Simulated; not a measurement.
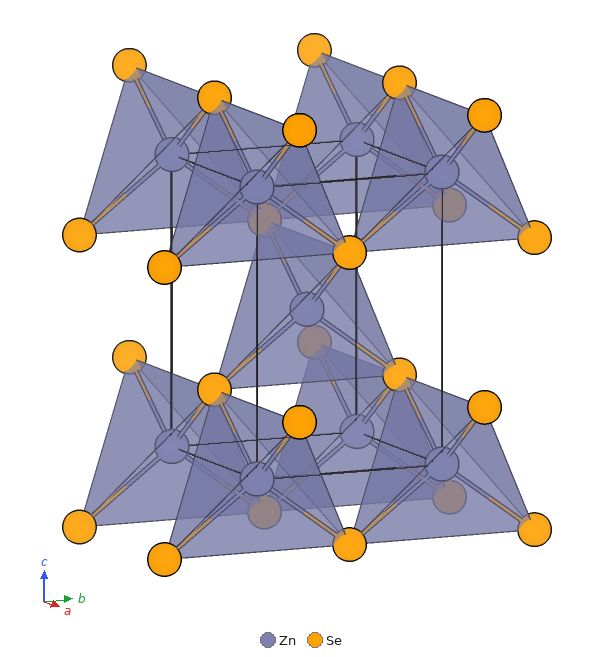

The crystal in a polyhedral representation, seen from a general direction. The conventional unit cell is outlined; an atom on or near a face, edge or corner is repeated at each equivalent position. A few atoms beyond the faces are included.

ZnSe, space group I-4m2 (No. 119), a = 4.01 Å, b = 4.01 Å, c = 5.83 Å, α = 90.00°, β = 90.00°, γ = 90.00°.

Computed with an electronic-structure code, DFT, r2SCAN, plane waves, PAW. Settings: 500 eV cutoff, k-points about 0.32 Å⁻¹ apart, no spin polarisation.

### What does the calculation say: metal or gapped?

A semiconductor at this level, with a gap of 1.70 eV, direct.

### What is the mean of the ε∞ tensor's diagonal?

ε∞ averages 6.5.

Its origin is a structure type filled with these elements by a generator (whether the compound takes this form wasn't checked). The cell was then strained or its atoms displaced on purpose. It was run through an electronic-structure code as a DFT input.

The run behind this (2 atoms in its input) needed 87 s of wall time on 2 threads of AMD EPYC 7R13 (Zen 3), with a peak memory of 1.3 GiB. The host was shared with other jobs. The program was a development build.
